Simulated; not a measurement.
```xyz
6
Lattice="2.8837 0.0000 0.0000 -1.4419 2.4974 0.0000 0.0000 0.0000 22.5975" Properties=species:S:1:pos:R:3 pbc="T T T"
Mo    0.0000    1.6649    7.0414
Mo    1.4419    0.8325    4.5001
C     0.0000    0.0000    5.7384
Mo    0.0000    0.0000   12.1371
Mo    0.0000    1.6649    9.5958
C     1.4419    0.8325   10.8988
```

Computed without spin polarisation.

Theory: DFT PBE+D3(BJ), scalar-relativistic, plane waves, PAW.

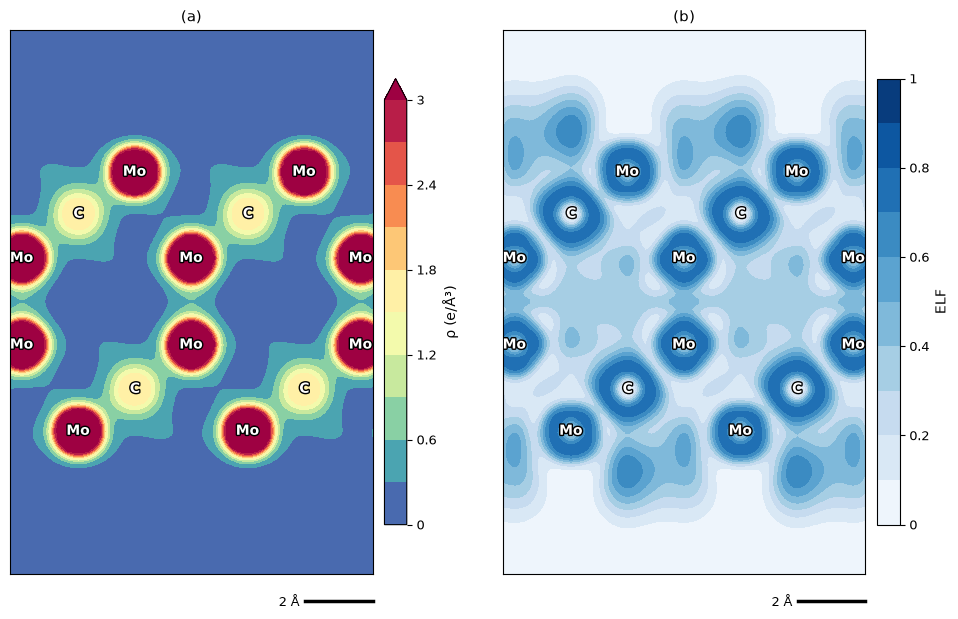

Mo2C (slab). (a) valence electron density; (b) ELF on the (110) plane of the calculation cell, a cut from vacuum to vacuum.

In a PAW calculation such maps are meaningful between the atoms, not at the nuclei.

**Interpret the plot.**

Atoms in the plane: Mo and C.
Mo–C (2.07 Å): ρ at the midpoint is about 0.82 e/Å³; the ELF peaks at about 0.75 in the valence shell of C, 0.6 Å from its nucleus, and drops to about 0.30 between the two atoms.
Mo–Mo (2.55 Å): ρ is about 0.59 e/Å³ halfway; the ELF is about 0.45 at the midpoint.
The density dies away to nearly zero in the vacuum.
The features right at Mo lie inside the PAW spheres, where the map follows smoothed inner orbitals and isn't to be read closely.

**Does the calculation make it a metal, or give it a gap?**

It is metallic or semimetallic at this level of theory: no gap opens.

The PBE+D3(BJ) relaxation behind this (6 atoms in its input) took 2.1 min of wall time on one thread of Intel Xeon Platinum 8488C (Sapphire Rapids), with a peak memory of 0.48 GiB. Command: `dft run input.yaml --threads 1 --pin off --max-ram 3072MiB --backend cpu --events-out ev --progress --plain --runs-dir out`. The host was shared with other jobs. The program was a development build.
